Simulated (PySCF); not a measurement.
# C6H6S2 (SMILES CC(=S)c1cccs1): what the fields show

The calculation's input:

```
{"job": {"kind": "uv", "xc": "wB97X-D", "basis": "def2-SVPD", "dynamic": true, "nstates": 6, "ntriplets": 0}, "charge": 0, "multiplicity": 1}
C     -2.372720     0.470149     0.320615
C     -1.470991    -0.605764    -0.212745
S     -2.058220    -2.078320    -0.634167
C     -0.060334    -0.281241    -0.338108
C      0.967013    -1.089022    -0.798893
C      2.224945    -0.451549    -0.787757
C      2.153431     0.841064    -0.318373
S      0.561524     1.282382     0.110147
H     -3.406425     0.111156     0.373565
H     -2.331546     1.362950    -0.325846
H     -2.045746     0.784787     1.326054
H      0.772396    -2.110893    -1.127327
H      3.154838    -0.920208    -1.112421
H      2.967768     1.556584    -0.204363
```

Run with:

```sh
OMP_NUM_THREADS=1 python probes_run.py task.json out
```

Geometry: PBE0-D3(BJ)/def2-SVP.

Theory: wB97X-D/def2-SVPD, SCF density, gas phase (PySCF).

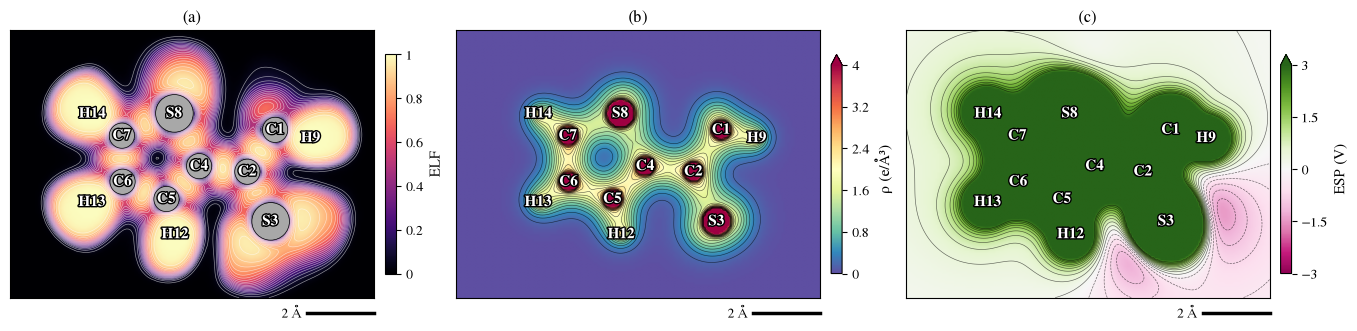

Figure 1. (a) electron localisation function; (b) total electron density; (c) electrostatic potential on the plane of atoms C4, C5 and C6. Grey discs cover the atomic cores in the ELF map.

What do the fields say about this system?

Answer. The section cuts through C, S and H sites. C–C (1.38 Å): the density is about 2.1 e/Å³ at the midpoint; the ELF peaks at about 0.95 between the atoms: localised, covalent bonding. C–S (1.64 Å): ρ at the midpoint is about 1.6 e/Å³; the ELF peaks at about 0.90 between the atoms: localised, covalent bonding. C–H (1.09 Å): the density is about 2 e/Å³ at the midpoint; the ELF climbs to about 1 towards the hydrogen, as it does in any bond to H; a covalent bond by its length. C–C (1.45 Å): ρ at the midpoint is about 1.9 e/Å³; the ELF peaks at about 0.95 between the atoms: a covalent bond. C–C (1.50 Å): the density is about 1.7 e/Å³ at the midpoint; the ELF peaks at about 0.95 between the atoms, as expected for localised, covalent bonding. The ELF also peaks beside S3 and S8, away from the bonds: lone-pair regions. Outside the dense part of the molecule the potential is most negative (−1.5 V) near S3.

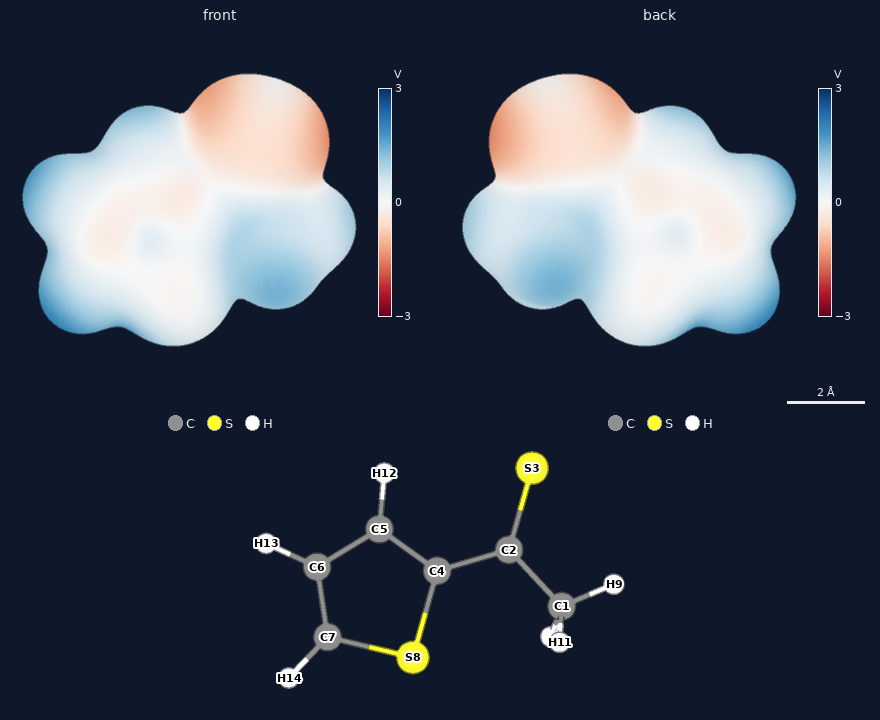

Figure 2. The electrostatic potential painted on the density surface at 0.004 e/bohr³, seen from the front and from behind; the colour scale runs from red (negative) to blue (positive). The bare structure is drawn below in the same view.

Describe the electrostatic potential map.

Answer. The most negative region (about −1.4 V) lies over S3, the most positive (about +2.0 V) over H14.

Run time: the TDDFT wB97X-D/def2-SVPD run behind this (14 atoms in its input) took 58 s (wall time) on one thread of Arm Neoverse V1, with a peak memory of 0.97 GiB. The host was shared with other jobs, which can slow a run.
